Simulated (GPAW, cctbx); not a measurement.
# Convergence of structure factors with the k-point mesh: BiPd

BiPd (space group P6₃/mmc, No. 194), a = 3.531 Å and c = 8.366 Å. Three structure factors of the conventional cell, by PBE in GPAW, with meshes from 3 × 3 × 1 to 8 × 8 × 3 at a cutoff of 450 eV. The geometry is the one relaxed with PBE.

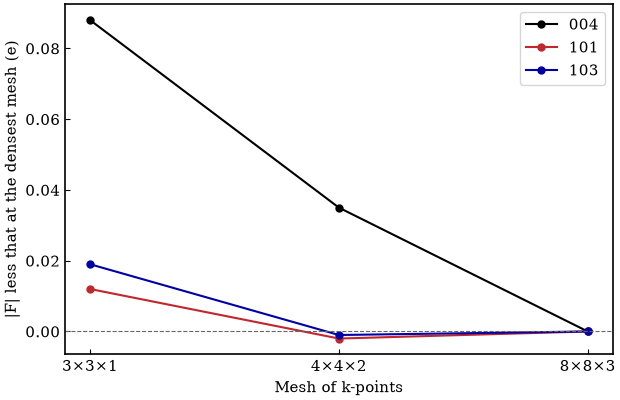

At 3 × 3 × 1 the worst of the three is off by 0.088 e from the last run. From 4 × 4 × 2 on, all three stay within 0.05 e of it. Bonding changes these structure factors by 0.50, 0.36 and 0.36 e.

Values given without a source come from calculations.

Wall times of the underlying runs (BiPd), on shared hosts:

| program | run | level | atoms | k-mesh | cutoff | hardware | runs | wall time |
| --- | --- | --- | --- | --- | --- | --- | --- | --- |
| GPAW | SCF and density | PBE | 4 | 8×8×3 | 450 eV | 4 MPI ranks of Arm Neoverse N1 | 1 | 31 s |
| cctbx | structure factors | – | – | – | – | 1 thread of Arm Neoverse N1 | 3 | 0.42 to 0.48 s each |
| GPAW | SCF and density | PBE | 4 | 3×3×1 | 450 eV | 4 MPI ranks of Arm Neoverse N1 | 1 | 11 s |
| GPAW | SCF and density | PBE | 4 | 4×4×2 | 450 eV | 4 MPI ranks of Arm Neoverse N1 | 1 | 15 s |

Each time is that of one step. Some steps read the files of earlier runs, which need not all be listed here.
